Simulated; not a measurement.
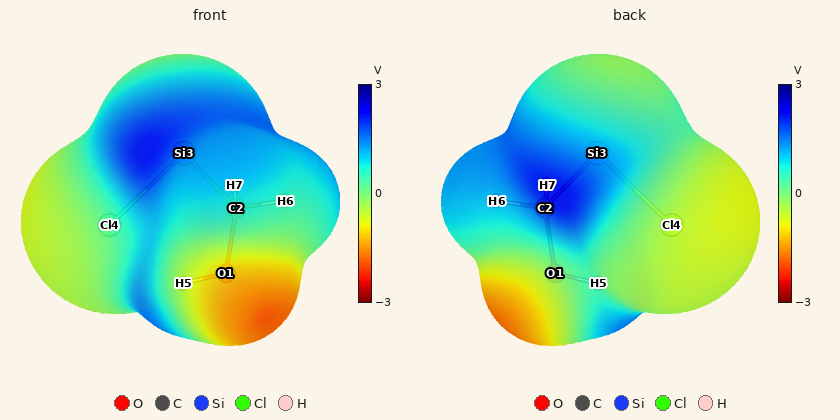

CH₃ClOSi. The molecular electrostatic potential painted on the density surface at 0.002 e/bohr³, seen from the front and from behind; red is negative and blue positive.

Computed with RKS PBE-D4/6-31G.

```xyz
7

O    -0.7521    1.3967   -0.2974
C     0.3251    0.6609    0.3074
Si    0.4692   -1.3081    0.2335
Cl   -1.1760   -1.5552   -1.3072
H    -1.2094    0.8228   -0.9683
H     0.3770    0.9472    1.3795
H     1.3173    0.9820   -0.1140
```

Q: Which sites attract a positive test charge, and which a negative one?

A: A positive charge is drawn to the negative regions and a negative charge to the positive ones. The most negative region (about −1.9 V) lies over O1, the most positive (about +2.3 V) over Si3. O1 is a likely acceptor of a hydrogen bond.

Timing: the PBE-D4/6-31G relaxation behind this (7 atoms in its input) took 33 s of wall time on one thread of Arm Neoverse V1, with a peak memory of 0.14 GiB. The host was shared with other jobs. The program was a development build.
